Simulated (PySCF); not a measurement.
## Electronic structure of C4H13BF2N2Si (SMILES CN(C)[SiH2]N(C)CB(F)F) in real space

The calculation's input:

```
{"job": {"kind": "nmr", "xc": "PBE0", "basis": "pcSseg-1"}, "charge": 0, "multiplicity": 1}
C     -2.272638     0.043043     0.883279
N     -1.741978     0.010064    -0.455291
C     -2.688552    -0.375403    -1.467976
Si    -0.185309     0.681628    -0.803617
N      0.967598     0.028969     0.315760
C      1.095610    -1.396520     0.488840
C      2.036756     0.804413     0.902945
B      3.439616     0.673517     0.206168
F      3.569340     0.178176    -1.010280
F      4.543880     1.097418     0.798456
H     -1.472701     0.279055     1.601343
H     -2.696180    -0.938121     1.170484
H     -3.076875     0.796304     1.005350
H     -3.115835    -1.374385    -1.256335
H     -3.538706     0.331163    -1.549554
H     -2.201283    -0.423501    -2.453190
H      0.032831     0.354847    -2.249470
H     -0.035960     2.164000    -0.614489
H      1.140499    -1.667185     1.561219
H      0.219631    -1.905787     0.059711
H      2.000951    -1.809901     0.001415
H      1.783561     1.881883     0.860500
H      2.138719     0.590995     1.986768
```

Command:

```sh
OMP_NUM_THREADS=1 python probes_run.py task.json out
```

Geometry: PBE0-D3(BJ)/def2-SVP.

Computed with PySCF, PBE0/pcSseg-1, SCF density, gas phase, non-relativistic.

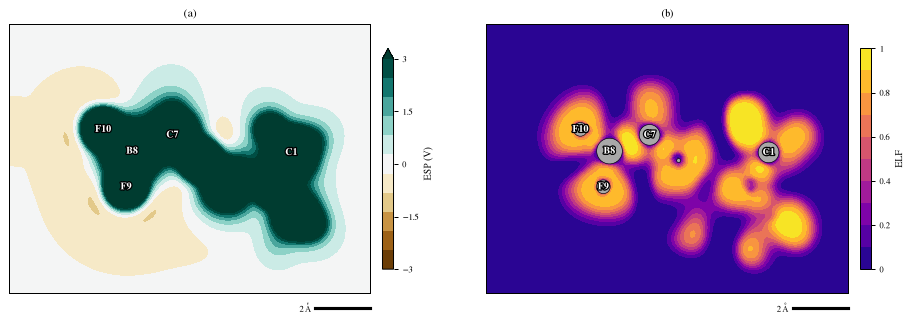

Figure 1. (a) electrostatic potential; (b) electron localisation function on the plane of atoms C7, B8 and F10. Grey discs cover the atomic cores in the ELF map.

### Describe what can be read from this map.

Atoms in the plane: C, B and F. B–F (1.32 Å): the ELF peaks at about 0.85 between the atoms (a polar covalent bond). C–B (1.57 Å): the ELF peaks at about 1 between the atoms; localised, covalent bonding. The ELF also peaks beside F9 and F10, away from the bonds: lone-pair regions. In this plane, outside the dense part of the molecule, the potential is most negative (−0.9 V) near F9.

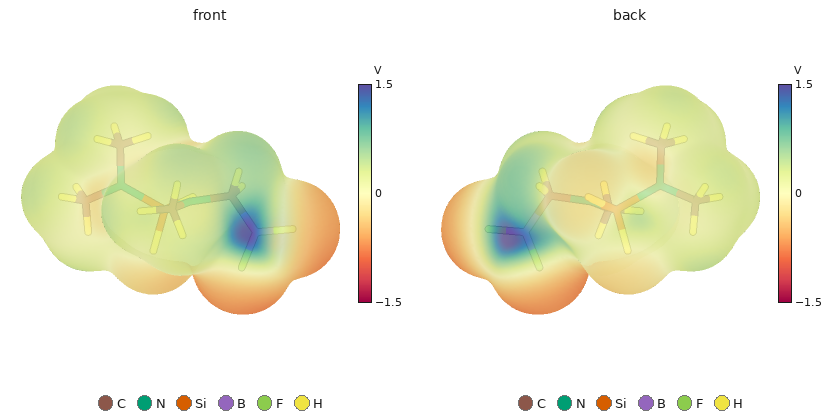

Figure 2. The electrostatic potential painted on the density surface at 0.001 e/bohr³, seen from the front and from behind; the colour scale runs from red (negative) to blue (positive).

### Which sites attract a positive test charge, and which a negative one?

A positive charge is drawn to the negative regions and a negative charge to the positive ones. The most negative region (about −0.7 V, or −16 kcal/mol for a unit charge) lies over F9 and F10, the most positive (about +1.4 V, or +32 kcal/mol for a unit charge) over B8.

### How polar is the molecule by this calculation?

Its dipole moment is 2.09 D.

Run time: the PBE0/pcSseg-1 NMR shielding run behind this (23 atoms in its input) took 2.1 min of wall time on one thread of Arm Neoverse N1, with a peak memory of 1.3 GiB. The host was shared with other jobs.
